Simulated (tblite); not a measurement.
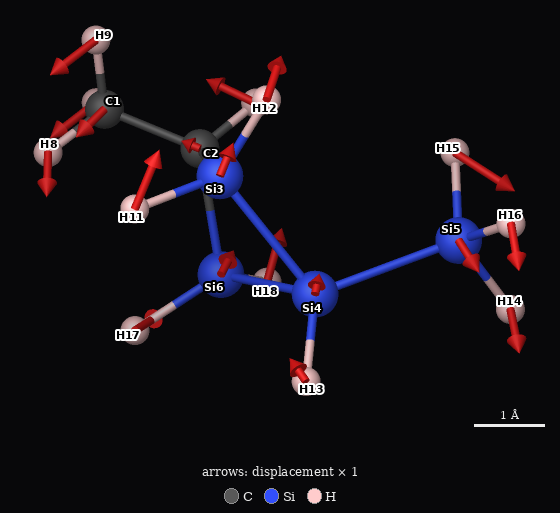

This is a relaxation of C2H12Si4. The starting structure is drawn; red arrows show the displacements, at their true length. The two geometries are superimposed by the best rigid fit.

A ball-and-stick model, seen from a free direction.

Method: GFN2-xTB geometry optimisation, gas phase in tblite 0.8.0. 

### Atoms of which element are displaced furthest, and by how much?

Hydrogen: up to 1.08 Å, against 0.63 Å for carbon.

### Describe the change and its energy.

An H atom moves most after the best rigid fit: 1.08 Å. By element the largest moves are H 1.08 Å, C 0.63 Å, Si 0.62 Å. Among the contacts that change: Si–Si 2.263 → 2.354 Å, Si–Si 2.261 → 2.312 Å, C–Si 1.912 → 1.940 Å, H–Si 1.487 → 1.465 Å. Among the angles between lasting bonds that change: Si–Si–H 118.4° → 107.0°, Si–Si–Si 110.5° → 121.6°, Si–C–Si 92.7° → 103.2°. Among other motions, torsion angles change about Si–Si by about 30°, Si–Si by about 30°, C–Si by about 25°. After 99 geometry steps the energy has fallen by 48.2 kJ/mol. Cost: 1.8 s on 1 thread of Intel(R) Xeon(R) Processor @ 2.70GHz, on a shared host.
